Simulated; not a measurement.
Single-point calculation, with input and output: Br

Br (Fd-3m, 2 atoms in the cell), computed with DFT, PBE, all-electron PAW with datasets made for the crystal, scalar-relativistic, no spin polarisation.

Its volume is 0.65 times that of the source entry. It belongs to a series of runs on one base structure; here: volume scaled by 0.65, crystal datasets. Figures and captions count atoms from 1; the log counts them from 0 in places.

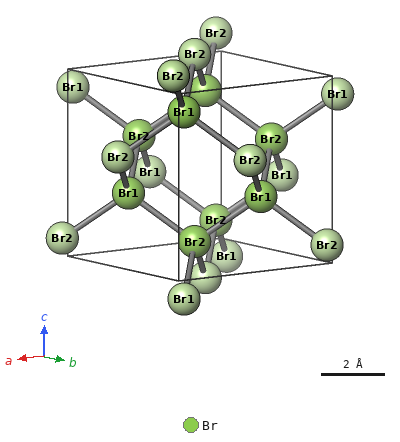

Figure 1. The structure as given in the input (ball-and-stick view of the cell 4 times as large as that of the calculation, set on its symmetry axes, seen at an oblique angle; neighbours outside the cell are drawn fainter; atoms are numbered from 1 in the order of the input). An atom can appear more than once, as a periodic image. Near neighbours in the periodic cell (some may lie outside the picture): Br has 4 Br at 2.63 Å.

**Summary**

```tsv
quantity	value
outcome	converged
space group (tolerance 0.01 Å)	Fd-3m (227)
electrons in bands (core shells apart)	14
free energy	−141847.9388 eV
Fermi energy	7.231 eV
pressure	17.96 GPa
largest force (length of the vector)	under 0.001 eV/Å
hardware	1 thread of Intel Xeon (Granite Rapids), 32 GiB of memory available, shared host
wall time	2.2 s
peak memory	0.4 GiB
```

The cell is under a pressure of 18.0 GPa at this level, so it is not at its equilibrium volume.

**Input file**
```yaml
crystal:
  lattice:
    - [0.0, 3.0376466421, 3.0376466421]
    - [3.0376466421, 0.0, 3.0376466421]
    - [3.0376466421, 3.0376466421, 0.0]
  atoms:
    - { symbol: Br, position: [-0.125, -0.125, -0.125] }
    - { symbol: Br, position: [0.125, 0.125, 0.125] }
kpoints:
  mp_grid: { grid: [11, 11, 11] }
scf:
  occupations: { method: fermi_dirac, width: 0.08 }
hamiltonian:
  xc: pbe
  pseudopotentials: { kind: all_electron, datasets: crystal }
output:
  forces: true
  stress: true
  eigenvalues: true
```

Launched with:
```bash
dft run input.yaml --threads 1 --pin off --max-ram 2048MiB --backend cpu --events-out ev --progress --plain --runs-dir out
```

**Output**
```
hamiltonian.pseudopotentials.datasets: crystal makes datasets for this crystal and solves the spheres of its atoms anew in each pass: cutoff 180.0 eV, the density's 900.0 eV; recipe 459f86eff36c.33, for an error of 0.50 meV an atom under PBE, 1.0 meV for the cell; an energy difference from a run of another recipe may be off by several times the error for the cell, under r2SCAN by more, where some 0.1 meV an atom stays at smaller errors; Br in spheres of 1.312 Å, 7 of its electrons in bands, 10 on its site; only band paths and densities of states list, in semicore columns, the levels of the semicore shells that are solved separately: 3d of Br
Engine: dft, x86_64-unknown-linux-gnu
Pseudopotentials: kind: all_electron
Pseudopotential: Br, paw, valence charge 17, recommended cutoff 180 eV (normal), crystal/all_electron/pbe/scalar/gaussian/Br, Koelling and Harmon's equation, gaussian nucleus
Functional definition: PBE
  parameter kappa = 0.804
  parameter beta = 0.06672455060314922
  exchange = pbe_x(kappa = kappa, mu = beta*pi^2/3)
  correlation = pbe_c(beta = beta)
Crystal: 2 atoms, lattice volume = 56.059 Å³
Basis set: ecut = 180 eV, 331 PW (Γ), exchange–correlation on 48×48×48 points (8 copies of the dense FFT grid, shifted against one another)
Bands: 11, of which v1, the nominal top of the filled ones, is band 7 counted from 1 (6 counted from 0)
Symmetry: 48 space group operations
Space group: Fd-3m (ITA 227), of the structure as read, at distance tolerance 3.8e-5 Å
k-points: 56 of 1331
Non-local potential: Br, projectors of the file, l = 0: 2, l = 1: 1
PAW form: soft (Blöchl's): semilocal exchange-correlation on the pseudo side does not see the compensation charge
PAW one-centre angular grid: Br, 110 points (default); XC on its mesh's 1889 points in the sphere
Initial density: superposition of atomic densities (neutral atoms: chi_scale 0, normalization atom)
Initial wavefunctions: pseudopotential atomic-orbital guess
Functional: x = pbe(κ = 0.804, μ = 0.2195149727645171), c = pbe(β = 0.06672455060314922)
iter 1 solved again at ethr=1.88e-4 eV; its pass at ethr=1.00e-1 eV (dr2=2.63e-2 eV) is discarded
SCF iter   1: F=—  HF=-141847.936849 eV  |F-HF|=—  |Δ(HF+E_count)|=         —  Δρ=5.31e-3  dr2=1.73e-2  ethr=1.88e-4  ⟨swp⟩=4.5  Hψ=4492  notcnv=0
preconditioner: auto → LDOS  [metal: Δε(μ)=0.019 eV  Ē_g=12.585 eV  σ=0.080 eV  W_gap=0.06  n_scr=14 (ndim 8)  ℏωp=18.6 eV  f_vac=0.034  D(μ)=2.48/eV (n_scr^D=14)  β→1.0]
iter 2 solved again at ethr=8.14e-6 eV; its pass at ethr=1.24e-4 eV (dr2=1.14e-3 eV) is discarded
SCF iter   2: F=—  HF=-141847.939002 eV  |F-HF|=—  |Δ(HF+E_count)|=   2.15e-3  Δρ=1.25e-3  dr2=1.13e-3  ethr=8.14e-6  ⟨swp⟩=2.0  Hψ=2721  notcnv=0
SCF iter   3: F=—  HF=-141847.938894 eV  |F-HF|=—  |Δ(HF+E_count)|=   1.09e-4  Δρ=4.11e-4  dr2=1.60e-4  ethr=8.05e-6  ⟨swp⟩=2.0  Hψ=1065  notcnv=0
SCF iter   4: F=—  HF=-141847.938866 eV  |F-HF|=—  |Δ(HF+E_count)|=   2.79e-5  Δρ=1.34e-4  dr2=6.70e-6  ethr=1.15e-6  ⟨swp⟩=3.0  Hψ=1393  notcnv=0
SCF iter   5: F=—  HF=-141847.938844 eV  |F-HF|=—  |Δ(HF+E_count)|=   2.20e-5  Δρ=9.18e-6  dr2=5.76e-8  ethr=4.79e-8  ⟨swp⟩=2.4  Hψ=1088  notcnv=0
SCF iter   6: F=-141847.938844 eV  HF=-141847.938844 eV  |F-HF|=1.34e-9  |Δ(HF+E_count)|=   1.50e-8  Δρ=3.67e-6  dr2=3.54e-9  ethr=4.11e-10  ⟨swp⟩=3.0  Hψ=1433  notcnv=0
SCF 1 converged in 6 iterations: F = -141847.938835 eV  dr2 = 3.54e-9
  Residual-converged pass: ⟨swp⟩=3.0  Hψ=1194  notcnv=0  max |occ|·‖R‖ = 5.3e-6 eV (tolerance 5.3e-6 eV)  dr2=3.62e-9  dr2_onsite=5.07e-9  max |Δocc| = 5.4e-11
  greatest PAW one-centre occupation: 0.909 electrons in one spin orbital (limit 2), on the Br atom at site 1 (counted from 0), in its partial waves of l = 0
SCF converged after 6 iterations
Free energy (F): -141847.938835 eV
Harris-Foulkes:  -141847.938835 eV  (|F-HF|=1.34e-9)
Internal energy: -141847.885878 eV  (E = F + TS)
E sigma→0 (E₀):  -141847.912356 eV
Entropy (-TS):   -0.052957 eV (-26.479 meV/atom)
Past the cutoff: the bands carry plane waves up to 1.75 times it, of which those up to 1.5 times it add -0.000348 eV an atom, each by itself; the spheres take 0.000322 eV an atom off the energy for waves past 1.75 times it
By the cutoff:   a pressure is off by up to 0.006 GPa (1.2 times the spheres' own share and the shells' term, over an atom's volume, and 0.004 GPa: a bound that held against runs at twice the plane waves)
Past the cutoffs: a stress includes 0.0037 GPa for waves and charges beyond them, in addition to the slope of what the spheres take
In the spheres:  the bands' charges fall short by 5.0e-7 e at most (sound up to 1e-3), those of shells solved beside the bands by 7.8e-9 e (sound up to 5e-4)
Fermi energy:    7.231345 eV
--- Per-component energies (eV) ---
  E_band       = 1.850176
  E_kinetic    = 236.048937
  E_local      = -4323.560707  (includes V_loc(G=0)·N_el)
  E_nonlocal   = 8.201566
  E_hartree    = 2089.341513
  E_xc         = -161.237390
  E_vxc        = -205.805858  (∫ρ·V_xc dr)
  E_paw        = -149779.774285  (= ΣΔE_a)
  E_vpaw       = -13664.699193  (= ΣTr[D̂ρ^β])
  E_ewald      = -3689.887184
  E_smearing   = -0.052957  (= −TS)
  E_closure    = 13772.981672  (closes the sum)
  Σ components = -141847.938835   (vs F -141847.938835, Δ=0.00e0)
  The terms above E_closure are by the made datasets' own strengths, without shells solved beside the bands.
--- Forces (eV/Å), atoms counted from 1 ---
  atom   1  Br    -0.00000000     0.00000000    -0.00000000
  atom   2  Br    -0.00000000     0.00000000    -0.00000000
  max |Σ_I F_I| component: 1.39e-17 eV/Å
--- Stress (GPa, compression-positive) ---
       17.958211      -0.000000      -0.000000
       -0.000000      17.958211      -0.000000
        0.000000       0.000000      17.958211
  P = ⅓ Tr σ = 17.9582 GPa (179.582 kbar)
  It holds what live shells' own plane waves past their cutoff add
--- Band table (eV; the first three rows and the last of 56) ---
  k-point 0: bands = ["-10.6622", "-5.7719", "2.4788", "2.4788", "2.4788", "5.3437", "5.3437", "5.3437", "11.7841"]
  k-point 1: bands = ["-10.6081", "-5.8922", "2.4061", "2.4061", "2.4449", "5.4427", "5.4518", "5.4518", "12.0441"]
  k-point 2: bands = ["-10.4517", "-6.2189", "2.2330", "2.2330", "2.3277", "5.7165", "5.7165", "5.7760", "12.6901"]
  k-point 55: bands = ["-8.8715", "-8.4573", "0.7507", "1.0052", "4.3779", "5.0508", "7.5296", "7.6003", "13.0377"]
```
